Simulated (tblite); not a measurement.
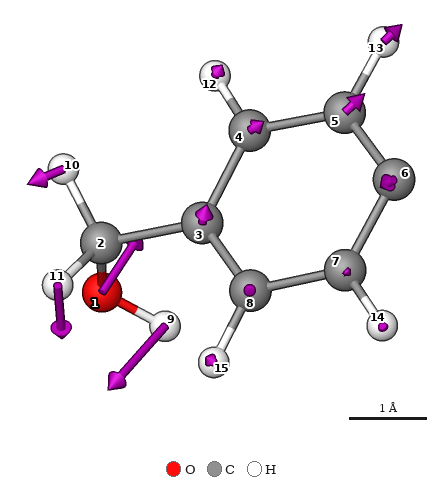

A relaxation of C₇H₇O (multiplicity 2). The starting structure is drawn; purple arrows show the displacements, magnified 5 times. The two geometries are superimposed by the best rigid fit.

The picture is a ball-and-stick view, seen at a tilt.

Method: tblite, GFN2-xTB geometry optimisation, gas phase. 

### What did the optimiser do to the structure, and how much energy did it gain?

After 53 geometry steps the energy has fallen by 29.3 kJ/mol. H9 moves most after the best rigid fit: 0.29 Å. By element the largest moves are H 0.29 Å, O 0.22 Å, C 0.08 Å. Some distances before and after: C2–C3 1.470 → 1.511 Å, O1–C2 1.385 → 1.413 Å, C3–C8 1.369 → 1.389 Å, C2–H11 1.117 → 1.100 Å. Bond angles that change, for instance: C2–O1–H9 117.1° → 108.7°, C5–C6–C7 117.0° → 124.8°, C4–C5–C6 123.9° → 117.3°. Among other motions, torsion angles change about O1–C2 by about 40°.

The GFN2-xTB geometry optimisation behind this (15 atoms in its input) took 0.22 s on one thread of Arm Neoverse V2, with a peak memory of 0.18 GiB. The host was shared, so the time is rough.
